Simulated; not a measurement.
# LaAl4Cl3: from a guess to a relaxed structure, part 2 of 3

The task: take a trial cell of LaAl4Cl3 to zero force and stress.

DFT PBE, scalar-relativistic, plane waves, PAW. The steps go on from the part before.

**3. Coarse relaxation**

Contents of input.yaml:

```yaml
crystal:
  lattice:
    - [-3.59172344, 3.59172344, 3.59172344]
    - [3.59172344, -3.59172344, 3.59172344]
    - [3.59172344, 3.59172344, -3.59172344]
  atoms:
    - { symbol: La, position: [0.0, 0.0, 0.0] }
    - { symbol: Al, position: [0.3804, 0.3804, 0.3804] }
    - { symbol: Al, position: [0.6196, 0.0, 0.0] }
    - { symbol: Al, position: [0.0, 0.0, 0.6196] }
    - { symbol: Al, position: [0.0, 0.6196, 0.0] }
    - { symbol: Cl, position: [0.0, 0.5, 0.5] }
    - { symbol: Cl, position: [0.5, 0.0, 0.5] }
    - { symbol: Cl, position: [0.5, 0.5, 0.0] }
basis:
  ecutwfc: 420
kpoints:
  mp_grid: { grid: [4, 4, 4] }
hamiltonian:
  xc: pbe
scf:
  occupations: { method: gaussian, width: 0.1 }
  lower_state_search: "off"
output:
  forces: true
  stress: true
  eigenvalues: true
relax:
  adjacent_minimum: "off"
  f_tol: 0.04
  max_steps: 70
  cell: { stress_tol: 0.4 }
```

On the command line:

```bash
> dft run input.yaml --threads 1 --pin off --max-ram 2048MiB --backend cpu --events-out ev --progress --plain --runs-dir out
```

The program printed:

```text
Warning: RAYON_NUM_THREADS=1 ignored (pool sized by the plan → 1); use --threads N
Engine: dft, aarch64-unknown-linux-gnu
Pseudopotentials: kind: paw
Pseudopotential: La, paw, valence charge 11, recommended cutoff 420 eV (normal), La.paw
Pseudopotential: Al, paw, valence charge 3, recommended cutoff 420 eV (normal), Al.paw
Pseudopotential: Cl, paw, valence charge 7, recommended cutoff 420 eV (normal), Cl.paw
Functional definition: PBE
  parameter kappa = 0.804
  parameter beta = 0.06672455060314922
  exchange = pbe_x(kappa = kappa, mu = beta*pi^2/3)
  correlation = pbe_c(beta = beta)
Crystal: 8 atoms, lattice volume = 185.340 Å³
Basis set: ecut = 420 eV, 3589 PW (Γ), exchange–correlation on 90×90×90 points (8 copies of the dense FFT grid, shifted against one another)
Bands: 30, of which v1, the nominal top of the filled ones, is band 22 counted from 1 (21 counted from 0)
Symmetry: 24 space group operations
Space group: I-43m (ITA 217), of the structure as read, at distance tolerance 5.7e-5 Å
k-points: 8 of 64 (time reversal used)
Non-local potential: La, projectors of the file, l = 0: 3, l = 1: 2, l = 2: 2, l = 3: 3
Non-local potential: Al, projectors of the file, l = 0: 2, l = 1: 2, l = 2: 1
Non-local potential: Cl, projectors of the file, l = 0: 2, l = 1: 2, l = 2: 2
PAW form: soft (Blöchl's): semilocal exchange-correlation on the pseudo side does not see the compensation charge
PAW one-centre angular grid: La, 590 points (default); XC on 64 Gauss nodes
PAW one-centre angular grid: Al, 110 points (default); XC on 64 Gauss nodes
PAW one-centre angular grid: Cl, 110 points (default); XC on 64 Gauss nodes
Initial density: superposition of atomic densities (neutral atoms: chi_scale 0, normalization atom), corrected by the library's trained network
Initial wavefunctions: pseudopotential atomic-orbital guess
Functional: x = pbe(κ = 0.804, μ = 0.2195149727645171), c = pbe(β = 0.06672455060314922)
SCF iter   1: F=—  HF=-11631.813727 eV  |F-HF|=—  |Δ(HF+E_count)|=         —  Δρ=7.36e-3  dr2=1.93e-1  ethr=1.77e-3  ⟨swp⟩=6.6  Hψ=1130  notcnv=0
preconditioner: auto → Resta (q_TF=auto, 2.147 Å⁻¹)  ε∞=5.2  [insulator: Δε(μ)=0.115 eV  Ē_g=8.665 eV  σ=0.100 eV  W_gap=0.52  n_scr=42 (ndim 8)  ℏωp=17.7 eV  f_vac=0.000  D(μ)=2.64/eV (n_scr^D=12)  ε∞_Penn≈5.2]
SCF iter   2: F=—  HF=-11631.775029 eV  |F-HF|=—  |Δ(HF+E_count)|=   3.87e-2  Δρ=3.88e-3  dr2=4.13e-2  ethr=4.39e-4  ⟨swp⟩=2.1  Hψ=490  notcnv=0  defer=9
SCF iter   3: F=—  HF=-11631.765665 eV  |F-HF|=—  |Δ(HF+E_count)|=   9.36e-3  Δρ=1.16e-3  dr2=7.93e-3  ethr=9.40e-5  ⟨swp⟩=3.1  Hψ=465  notcnv=0  defer=9
SCF iter   4: F=—  HF=-11631.764614 eV  |F-HF|=—  |Δ(HF+E_count)|=   1.05e-3  Δρ=4.50e-4  dr2=4.59e-4  ethr=1.80e-5  ⟨swp⟩=2.1  Hψ=345  notcnv=0  defer=9
SCF iter   5: F=—  HF=-11631.764689 eV  |F-HF|=—  |Δ(HF+E_count)|=   7.55e-5  Δρ=7.59e-5  dr2=1.16e-5  ethr=1.04e-6  ⟨swp⟩=2.1  Hψ=397  notcnv=0  defer=9
SCF iter   6: F=—  HF=-11631.764745 eV  |F-HF|=—  |Δ(HF+E_count)|=   5.59e-5  Δρ=1.52e-5  dr2=4.65e-7  ethr=2.64e-8  ⟨swp⟩=2.5  Hψ=431  notcnv=0  defer=9
SCF iter   7: F=-11631.764745 eV  HF=-11631.764745 eV  |F-HF|=3.46e-8  |Δ(HF+E_count)|=   2.75e-7  Δρ=4.76e-6  dr2=6.39e-8  ethr=2.27e-10  ⟨swp⟩=10.6  Hψ=1165  notcnv=0
SCF 1 converged in 7 iterations: F = -11631.764745 eV  dr2 = 6.39e-8
relax step   1: F+E_penalty+E_count = -11631.76474517 eV  Δ(F+E_penalty+E_count) = +0.000e0 eV  max|allowed force component| = 3.491e0 eV/Å  Δτ_max = 0.0000 Å  P = +12.561 GPa  Ω = 185.340 Å³  (7 SCF iters, dr2 threshold 1.00e-7 eV, accepted)
Crystal: 8 atoms, lattice volume = 191.331 Å³
Basis set: ecut = 420 eV, 3781 PW (Γ), exchange–correlation on 90×90×90 points (8 copies of the dense FFT grid, shifted against one another)
Initial density: handed on by an earlier stage of this run
Initial wavefunctions: those handed on with the density
SCF iter   1: F=—  HF=-11636.247802 eV  |F-HF|=—  |Δ(HF+E_count)|=         —  Δρ=1.50e-2  dr2=1.46e0  ethr=3.10e-3  ⟨swp⟩=9.6  Hψ=1257  notcnv=0
preconditioner: auto → Kerker (q_TF=auto, 2.136 Å⁻¹)  [metal: Δε(μ)=0.083 eV  Ē_g=8.906 eV  σ=0.100 eV  W_gap=0.44  n_scr=42 (ndim 8)  ℏωp=17.4 eV  f_vac=0.000  D(μ)=7.02/eV (n_scr^D=54)]
SCF iter   2: F=—  HF=-11635.974629 eV  |F-HF|=—  |Δ(HF+E_count)|=   2.73e-1  Δρ=8.15e-3  dr2=3.90e-1  ethr=3.10e-3  ⟨swp⟩=3.2  Hψ=392  notcnv=0  defer=10
SCF iter   3: F=—  HF=-11635.899120 eV  |F-HF|=—  |Δ(HF+E_count)|=   7.55e-2  Δρ=1.75e-3  dr2=6.97e-3  ethr=8.86e-4  ⟨swp⟩=4.0  Hψ=398  notcnv=0  defer=10
SCF iter   4: F=—  HF=-11635.900368 eV  |F-HF|=—  |Δ(HF+E_count)|=   1.25e-3  Δρ=5.14e-4  dr2=9.61e-4  ethr=1.58e-5  ⟨swp⟩=2.5  Hψ=510  notcnv=0  defer=7
SCF iter   5: F=—  HF=-11635.900400 eV  |F-HF|=—  |Δ(HF+E_count)|=   3.22e-5  Δρ=1.40e-4  dr2=7.18e-5  ethr=2.18e-6  ⟨swp⟩=2.8  Hψ=429  notcnv=0  defer=7
SCF iter   6: F=—  HF=-11635.900427 eV  |F-HF|=—  |Δ(HF+E_count)|=   2.67e-5  Δρ=4.97e-5  dr2=7.32e-6  ethr=1.63e-7  ⟨swp⟩=2.8  Hψ=434  notcnv=0  defer=7
SCF iter   7: F=-11635.900427 eV  HF=-11635.900427 eV  |F-HF|=5.70e-7  |Δ(HF+E_count)|=   5.39e-7  Δρ=1.26e-5  dr2=7.78e-7  ethr=1.82e-9  ⟨swp⟩=12.8  Hψ=1332  notcnv=0
SCF 2 converged in 7 iterations: F = -11635.900427 eV  dr2 = 7.78e-7
relax step   2: F+E_penalty+E_count = -11635.90042655 eV  Δ(F+E_penalty+E_count) = -4.136e0 eV  max|allowed force component| = 2.177e0 eV/Å  Δτ_max = 0.1949 Å  P = +6.267 GPa  Ω = 191.331 Å³  energy of the carried Pulay correction = -5.484e-4 eV  (7 SCF iters, dr2 threshold 8.00e-7 eV, accepted)
Crystal: 8 atoms, lattice volume = 193.955 Å³
Basis set: ecut = 420 eV, 3805 PW (Γ), exchange–correlation on 90×90×90 points (8 copies of the dense FFT grid, shifted against one another)
iter 1 solved again at ethr=8.71e-4 eV; its pass at ethr=3.10e-3 eV (dr2=3.83e-1 eV) is discarded
SCF iter   1: F=—  HF=-11638.354947 eV  |F-HF|=—  |Δ(HF+E_count)|=         —  Δρ=8.46e-3  dr2=3.66e-1  ethr=8.71e-4  ⟨swp⟩=1.0  Hψ=1555  notcnv=0
preconditioner: auto → Kerker (q_TF=auto, 2.131 Å⁻¹)  [metal: Δε(μ)=0.061 eV  Ē_g=8.814 eV  σ=0.100 eV  W_gap=0.33  n_scr=42 (ndim 8)  ℏωp=17.3 eV  f_vac=0.000  D(μ)=7.32/eV (n_scr^D=54)]
SCF iter   2: F=—  HF=-11638.288035 eV  |F-HF|=—  |Δ(HF+E_count)|=   6.69e-2  Δρ=4.80e-3  dr2=1.06e-1  ethr=8.31e-4  ⟨swp⟩=3.5  Hψ=414  notcnv=0
SCF iter   3: F=—  HF=-11638.266661 eV  |F-HF|=—  |Δ(HF+E_count)|=   2.14e-2  Δρ=9.02e-4  dr2=1.70e-3  ethr=2.41e-4  ⟨swp⟩=3.2  Hψ=411  notcnv=0
SCF iter   4: F=—  HF=-11638.267091 eV  |F-HF|=—  |Δ(HF+E_count)|=   4.29e-4  Δρ=2.35e-4  dr2=1.15e-4  ethr=3.86e-6  ⟨swp⟩=2.0  Hψ=498  notcnv=0  defer=3
SCF iter   5: F=—  HF=-11638.267182 eV  |F-HF|=—  |Δ(HF+E_count)|=   9.07e-5  Δρ=6.16e-5  dr2=1.13e-5  ethr=2.62e-7  ⟨swp⟩=2.1  Hψ=407  notcnv=0  defer=3
SCF iter   6: F=—  HF=-11638.267183 eV  |F-HF|=—  |Δ(HF+E_count)|=   1.77e-6  Δρ=1.86e-5  dr2=1.07e-6  ethr=2.56e-8  ⟨swp⟩=2.5  Hψ=404  notcnv=0  defer=3
SCF iter   7: F=-11638.267183 eV  HF=-11638.267183 eV  |F-HF|=9.41e-8  |Δ(HF+E_count)|=   9.19e-8  Δρ=4.97e-6  dr2=1.43e-7  ethr=1.82e-9  ⟨swp⟩=8.4  Hψ=1169  notcnv=0
SCF 3 converged in 7 iterations: F = -11638.267183 eV  dr2 = 1.43e-7
relax step   3: F+E_penalty+E_count = -11638.26718340 eV  Δ(F+E_penalty+E_count) = -2.367e0 eV  max|allowed force component| = 1.209e0 eV/Å  Δτ_max = 0.1949 Å  P = +2.447 GPa  Ω = 193.955 Å³  energy of the carried Pulay correction = -7.832e-4 eV  (7 SCF iters, dr2 threshold 8.00e-7 eV, accepted)
Crystal: 8 atoms, lattice volume = 193.822 Å³
iter 1 solved again at ethr=2.37e-4 eV; its pass at ethr=3.10e-3 eV (dr2=1.04e-1 eV) is discarded
SCF iter   1: F=—  HF=-11639.442399 eV  |F-HF|=—  |Δ(HF+E_count)|=         —  Δρ=5.83e-3  dr2=1.00e-1  ethr=2.37e-4  ⟨swp⟩=1.1  Hψ=1492  notcnv=0
preconditioner: auto → Kerker (q_TF=auto, 2.131 Å⁻¹)  [metal: Δε(μ)=0.011 eV  Ē_g=8.744 eV  σ=0.100 eV  W_gap=0.06  n_scr=42 (ndim 8)  ℏωp=17.3 eV  f_vac=0.000  D(μ)=8.51/eV (n_scr^D=78)]
SCF iter   2: F=—  HF=-11639.430425 eV  |F-HF|=—  |Δ(HF+E_count)|=   1.20e-2  Δρ=3.55e-3  dr2=3.26e-2  ethr=2.27e-4  ⟨swp⟩=2.5  Hψ=324  notcnv=0
SCF iter   3: F=—  HF=-11639.427258 eV  |F-HF|=—  |Δ(HF+E_count)|=   3.17e-3  Δρ=5.46e-4  dr2=4.76e-4  ethr=7.41e-5  ⟨swp⟩=2.1  Hψ=340  notcnv=0
SCF iter   4: F=—  HF=-11639.427453 eV  |F-HF|=—  |Δ(HF+E_count)|=   1.96e-4  Δρ=1.07e-4  dr2=1.94e-5  ethr=1.08e-6  ⟨swp⟩=2.1  Hψ=388  notcnv=0
SCF iter   5: F=—  HF=-11639.427460 eV  |F-HF|=—  |Δ(HF+E_count)|=   6.47e-6  Δρ=2.01e-5  dr2=1.33e-6  ethr=4.42e-8  ⟨swp⟩=2.2  Hψ=425  notcnv=0
SCF iter   6: F=-11639.427460 eV  HF=-11639.427460 eV  |F-HF|=4.14e-8  |Δ(HF+E_count)|=   9.95e-8  Δρ=5.35e-6  dr2=9.10e-8  ethr=1.82e-9  ⟨swp⟩=8.5  Hψ=1230  notcnv=0
SCF 4 converged in 6 iterations: F = -11639.427460 eV  dr2 = 9.10e-8
relax step   4: F+E_penalty+E_count = -11639.42745969 eV  Δ(F+E_penalty+E_count) = -1.160e0 eV  max|allowed force component| = 4.751e-1 eV/Å  Δτ_max = 0.2000 Å  P = +0.614 GPa  Ω = 193.822 Å³  energy of the carried Pulay correction = -7.713e-4 eV  (6 SCF iters, dr2 threshold 8.00e-7 eV, accepted)
Crystal: 8 atoms, lattice volume = 197.119 Å³
Basis set: ecut = 420 eV, 3925 PW (Γ), exchange–correlation on 90×90×90 points (8 copies of the dense FFT grid, shifted against one another)
iter 1 solved again at ethr=1.42e-4 eV; its pass at ethr=3.10e-3 eV (dr2=6.25e-2 eV) is discarded
SCF iter   1: F=—  HF=-11639.687768 eV  |F-HF|=—  |Δ(HF+E_count)|=         —  Δρ=4.25e-3  dr2=6.04e-2  ethr=1.42e-4  ⟨swp⟩=1.1  Hψ=1514  notcnv=0
preconditioner: auto → Kerker (q_TF=auto, 2.125 Å⁻¹)  [metal: Δε(μ)=0.015 eV  Ē_g=8.630 eV  σ=0.100 eV  W_gap=0.08  n_scr=42 (ndim 8)  ℏωp=17.1 eV  f_vac=0.000  D(μ)=9.05/eV (n_scr^D=78)]
SCF iter   2: F=—  HF=-11639.681406 eV  |F-HF|=—  |Δ(HF+E_count)|=   6.36e-3  Δρ=2.63e-3  dr2=2.11e-2  ethr=1.37e-4  ⟨swp⟩=2.1  Hψ=302  notcnv=0
SCF iter   3: F=—  HF=-11639.679335 eV  |F-HF|=—  |Δ(HF+E_count)|=   2.07e-3  Δρ=4.30e-4  dr2=4.62e-4  ethr=4.80e-5  ⟨swp⟩=2.0  Hψ=331  notcnv=0
SCF iter   4: F=—  HF=-11639.679447 eV  |F-HF|=—  |Δ(HF+E_count)|=   1.12e-4  Δρ=1.20e-4  dr2=3.00e-5  ethr=1.05e-6  ⟨swp⟩=2.8  Hψ=410  notcnv=0
SCF iter   5: F=—  HF=-11639.679456 eV  |F-HF|=—  |Δ(HF+E_count)|=   9.10e-6  Δρ=2.99e-5  dr2=3.49e-6  ethr=6.83e-8  ⟨swp⟩=2.6  Hψ=419  notcnv=0
SCF iter   6: F=-11639.679456 eV  HF=-11639.679456 eV  |F-HF|=1.65e-8  |Δ(HF+E_count)|=   4.75e-7  Δρ=9.83e-6  dr2=3.25e-7  ethr=1.82e-9  ⟨swp⟩=8.2  Hψ=1222  notcnv=0
SCF 5 converged in 6 iterations: F = -11639.679456 eV  dr2 = 3.25e-7
relax step   5: F+E_penalty+E_count = -11639.67945620 eV  Δ(F+E_penalty+E_count) = -2.520e-1 eV  max|allowed force component| = 5.501e-3 eV/Å  Δτ_max = 0.1523 Å  P = -0.362 GPa  Ω = 197.119 Å³  energy of the carried Pulay correction = -1.062e-3 eV  (6 SCF iters, dr2 threshold 8.00e-7 eV, accepted)
Initial wavefunctions: pseudopotential atomic-orbital guess (no wavefunctions were taken with the density)
iter 1 solved again at ethr=2.96e-8 eV; its pass at ethr=3.10e-3 eV (dr2=1.30e-5 eV) is discarded
SCF iter   1: F=—  HF=-11639.680699 eV  |F-HF|=—  |Δ(HF+E_count)|=         —  Δρ=3.08e-5  dr2=4.55e-7  ethr=2.96e-8  ⟨swp⟩=3.8  Hψ=1750  notcnv=0
preconditioner: auto → Kerker (q_TF=auto, 2.125 Å⁻¹)  [metal: Δε(μ)=0.006 eV  Ē_g=8.588 eV  σ=0.100 eV  W_gap=0.04  n_scr=42 (ndim 8)  ℏωp=17.1 eV  f_vac=0.000  D(μ)=8.86/eV (n_scr^D=78)]
SCF iter   2: F=—  HF=-11639.680725 eV  |F-HF|=—  |Δ(HF+E_count)|=   2.56e-5  Δρ=1.66e-5  dr2=2.07e-7  ethr=1.03e-9  ⟨swp⟩=2.4  Hψ=390  notcnv=0
SCF iter   3: F=—  HF=-11639.680727 eV  |F-HF|=—  |Δ(HF+E_count)|=   1.98e-6  Δρ=2.31e-6  dr2=1.65e-8  ethr=4.69e-10  ⟨swp⟩=2.1  Hψ=381  notcnv=0
SCF iter   4: F=-11639.680727 eV  HF=-11639.680727 eV  |F-HF|=1.47e-9  |Δ(HF+E_count)|=   1.99e-8  Δρ=7.24e-7  dr2=9.09e-10  ethr=1.16e-11  ⟨swp⟩=6.0  Hψ=920  notcnv=0
SCF 6 converged in 4 iterations: F = -11639.680727 eV  dr2 = 9.09e-10
relax step   6: F+E_penalty+E_count = -11639.68072691 eV  Δ(F+E_penalty+E_count) = -1.271e-3 eV  max|allowed force component| = 5.491e-3 eV/Å  Δτ_max = 0.0000 Å  P = -0.355 GPa  Ω = 197.119 Å³  stress off target by 3.55e-1 GPa  SCF on the basis re-selected at this cell (its energy is not comparable with the rows above)  (4 SCF iters)
basis re-selected at this cell: Δ(F+E_penalty+E_count) = -1.271e-3 eV, ΔP = +0.007 GPa vs the last step (what re-selecting the basis moved, of the pressure what is left beyond the Pulay correction that the steps carried, after the strain that the cell walked since its last selection, with what the two solves' SCF thresholds leave and, on support functions, any second-order correction that the steps lacked; it is no measure of the basis error at this ecutwfc). This SCF's stress stands 3.55e-1 GPa from its target on what of the cell is left free (relax.cell.stress_tol is 4.00e-1 GPa) and its largest allowed force component is 5.49e-3 eV/Å (relax.f_tol is 4.00e-2 eV/Å): within both
SCF converged after 4 iterations
Free energy (F): -11639.680727 eV
Harris-Foulkes:  -11639.680727 eV  (|F-HF|=1.47e-9)
Internal energy: -11639.636418 eV  (E = F + TS)
E sigma→0 (E₀):  -11639.658572 eV
Entropy (-TS):   -0.044309 eV (-5.539 meV/atom)
Fermi energy:    6.195432 eV
--- Per-component energies (eV) ---
  E_band       = -95.310811
  E_kinetic    = 747.297050
  E_local      = -1169.140661  (includes V_loc(G=0)·N_el)
  E_nonlocal   = 226.087022
  E_hartree    = 391.932774
  E_xc         = -610.782238
  E_vxc        = -617.415477  (∫ρ·V_xc dr)
  E_paw        = -9260.777365  (= ΣΔE_a)
  E_vpaw       = -66.004142  (= ΣTr[D̂ρ^β])
  E_aug_tail   = 0.000266  (compensation charges beyond the density's cutoff)
  E_ewald      = -1964.253265
  E_smearing   = -0.044309  (= −TS)
  E_closure    = -0.000000  (closes the sum)
  Σ components = -11639.680727   (vs F -11639.680727, Δ=0.00e0)
--- Forces (eV/Å), atoms counted from 1 ---
  atom   1  La     0.00000000     0.00000000    -0.00000000
  atom   2  Al     0.00549081     0.00549081     0.00549081
  atom   3  Al     0.00549081    -0.00549081    -0.00549081
  atom   4  Al    -0.00549081    -0.00549081     0.00549081
  atom   5  Al    -0.00549081     0.00549081    -0.00549081
  atom   6  Cl     0.00000000    -0.00000000    -0.00000000
  atom   7  Cl     0.00000000     0.00000000     0.00000000
  atom   8  Cl     0.00000000    -0.00000000     0.00000000
  max |Σ_I F_I| component: 2.45e-18 eV/Å
--- Stress (GPa, compression-positive) ---
       -0.355014      -0.000000       0.000000
        0.000000      -0.355014      -0.000000
       -0.000000      -0.000000      -0.355014
  P = ⅓ Tr σ = -0.3550 GPa (-3.550 kbar)
--- Band table (eV; the first three rows and the last of 8) ---
  k-point 0: bands = ["-26.3325", "-10.1367", "-10.1367", "-10.1367", "-9.8921", "-9.4980", "-9.4980", "0.7566", "0.7566", "0.7566", "0.9648", "1.4480", "1.4480", "1.4480", "2.2856", "2.2856", "2.2856", "2.8038", "2.8038", "2.8038", "7.5013", "7.5013", "7.5071", "7.5071", "7.5071", "7.8758", "7.9790", "7.9790", "7.9790", "8.5756"]
  k-point 1: bands = ["-26.3323", "-10.2142", "-10.1670", "-10.1403", "-9.7716", "-9.5312", "-9.4649", "0.2117", "0.4174", "0.6665", "1.0058", "1.1945", "1.4284", "1.7037", "2.5124", "2.7949", "2.9792", "3.0031", "3.0392", "3.3445", "6.5302", "6.6697", "6.9312", "7.3454", "7.7414", "7.8002", "7.9149", "7.9856", "7.9993", "8.2884"]
  k-point 2: bands = ["-26.3322", "-10.2624", "-10.1947", "-10.1439", "-9.6319", "-9.6128", "-9.4344", "-0.1798", "0.1939", "0.7674", "1.0573", "1.2899", "1.4353", "1.5966", "2.0055", "2.7926", "3.7453", "3.7702", "3.8531", "4.1873", "5.5569", "5.7990", "6.5354", "7.2106", "7.2270", "7.5189", "7.7651", "7.9300", "8.2202", "8.2825"]
  k-point 7: bands = ["-26.3320", "-10.1519", "-10.1519", "-10.1519", "-9.7241", "-9.7241", "-9.4127", "-0.3045", "-0.3045", "-0.3045", "1.8147", "1.8147", "1.8147", "2.8467", "2.8467", "2.8467", "4.3049", "4.5582", "5.0162", "5.0162", "5.0162", "5.0465", "5.0465", "5.0465", "5.6092", "5.6092", "8.1665", "8.1665", "8.1665", "8.3700"]
--- Relaxed structure (5 steps of the walk, 5 accepted, 1 SCFs on fresh bases) ---
  F+E_penalty+E_count = -11639.68072691 eV   max|allowed force component| = 5.491e-3 eV/Å   (the final SCF, on the basis selected at the relaxed cell)
  cell:  # Å, volume = 197.1191 Å³
    - [-3.6662571797570322, 3.6662571797570322, 3.6662571797570322]
    - [3.6662571797570322, -3.6662571797570322, 3.6662571797570322]
    - [3.6662571797570322, 3.6662571797570322, -3.6662571797570322]
  atoms:
    - { symbol: La, position: [-2.4148901007489584e-19, -9.6595604029959e-19, 2.414890100748945e-19] }
    - { symbol: Al, position: [0.4996935270959976, 0.4996935270959976, 0.4996935270959976] }
    - { symbol: Al, position: [0.5003064729040024, 0.0, 0.0] }
    - { symbol: Al, position: [0.0, 0.0, 0.5003064729040024] }
    - { symbol: Al, position: [0.0, 0.5003064729040024, 0.0] }
    - { symbol: Cl, position: [-2.414890100748969e-19, 0.5, 0.5] }
    - { symbol: Cl, position: [0.5, -9.659560402995872e-19, 0.5] }
    - { symbol: Cl, position: [0.5, 0.5, 2.4148901007489675e-19] }
```

It took 32 s on 1 thread of Arm Neoverse V1, shared host; peak memory 0.4 GiB.

Step by step:

```
step  energy from step 1 (eV/cell)  largest force component (eV/Å)  pressure (GPa)  volume (Å³)
   1                        0.0000                          3.4905           12.56       185.34
   2                       -4.1357                          2.1773            6.27       191.33
   3                       -6.5024                          1.2086            2.45       193.95
   4                       -7.6627                          0.4751            0.61       193.82
   5                       -7.9147                          0.0055           -0.36       197.12
   6                       -7.9160                          0.0055           -0.36       197.12
```

Step 1 is the start. Step 6 repeats the geometry before it on a plane-wave basis chosen anew for that cell, so its energy need not be comparable with the rows above.

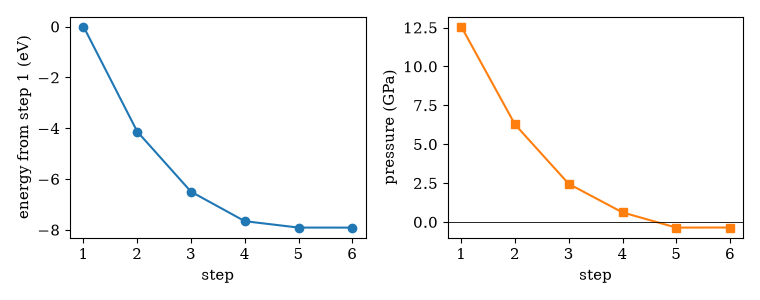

Energy and pressure along the relaxation.

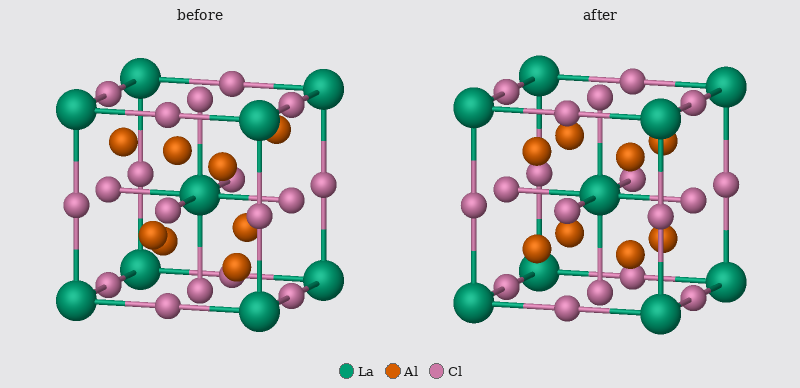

Before and after, at one scale.

Lengths and angles in the start's conventional setting:

|  | before | after | change |
| --- | --- | --- | --- |
| a (Å) | 7.183 | 7.333 | +2.1 % |
| b (Å) | 7.183 | 7.333 | +2.1 % |
| c (Å) | 7.183 | 7.333 | +2.1 % |
| volume (Å³/atom) | 23.17 | 24.64 | +6.4 % |
| shortest distance (Å) | 2.366 | 3.173 | +34.1 % |
| space group (0.01 Å) | I-43m | Im-3m | changed |

Forces and stress were held to the start's 24 operations: a distortion of lower symmetry was not tested.

(Continued in part 3 of 3.)
